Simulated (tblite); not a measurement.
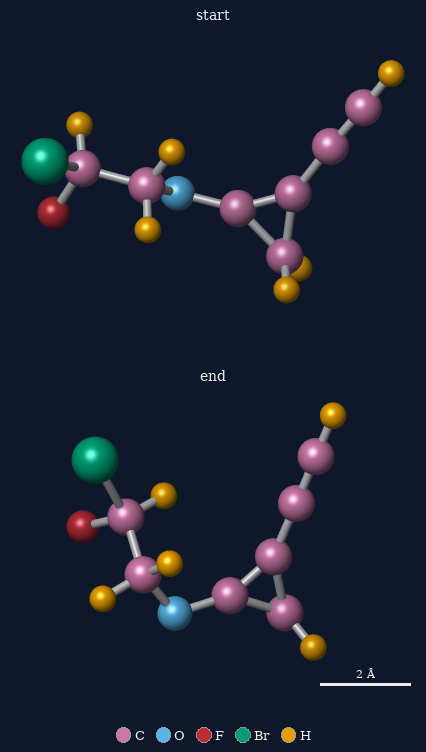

The structure of C₇H₆BrFO before (top) and after (bottom) a relaxation, at one scale.

Style: ball-and-stick. Shown at a tilt.

Theory: GFN2-xTB geometry optimisation, gas phase in tblite. 

**What changed between the two?**

The atom that moves furthest after the best rigid fit is an H atom (1.91 Å). By element the largest moves are H 1.91 Å, Br 1.88 Å, O 1.56 Å, F 1.29 Å, C 1.10 Å. Some distances before and after: C–O 1.405 → 1.332 Å, C–C 1.439 → 1.376 Å, C–H 1.133 → 1.093 Å, C–F 1.383 → 1.351 Å. Among the angles between lasting bonds that change: C–C–C 144.7° → 151.7°, H–C–H 120.4° → 113.5°, C–C–H 113.0° → 119.5°. Groups turn about C–O by about 105°, C–O by about 70°. The energy falls by 17.8 kcal/mol in 177 geometry steps. Cost: 2.6 s on 1 thread of Arm Neoverse N1 (shared host).
